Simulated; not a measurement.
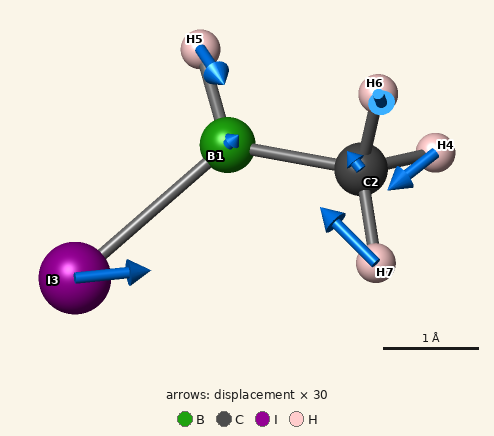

This is a relaxation of CH₄BI. The starting structure is drawn; blue arrows show the displacements, 30 times their true length. The two geometries are superimposed by the best rigid fit.

The picture is a ball-and-stick view, seen at a tilt.

Level of theory: RKS PBE0-D4/def2-TZVP. Set-up: force threshold 0.005 eV/Å; at most 200 steps.

> What did the optimiser do to the structure, and how much energy did it gain?

The atom that moves furthest after the best rigid fit is H7 (0.029 Å). Largest moves by element: H 0.029 Å, I 0.027 Å, C 0.008 Å, B 0.006 Å. Among the contacts that change: B1–H5 1.214 → 1.192 Å, B1–I3 2.141 → 2.124 Å, C2–H6 1.115 → 1.099 Å, C2–H7 1.106 → 1.089 Å. The energy falls by 0.54 kcal/mol in 5 geometry steps. Largest force component: 0.45 eV/Å at the start, 0.0045 eV/Å at the end. Cost: 19 s on 2 threads of Arm Neoverse V1, on a shared host.
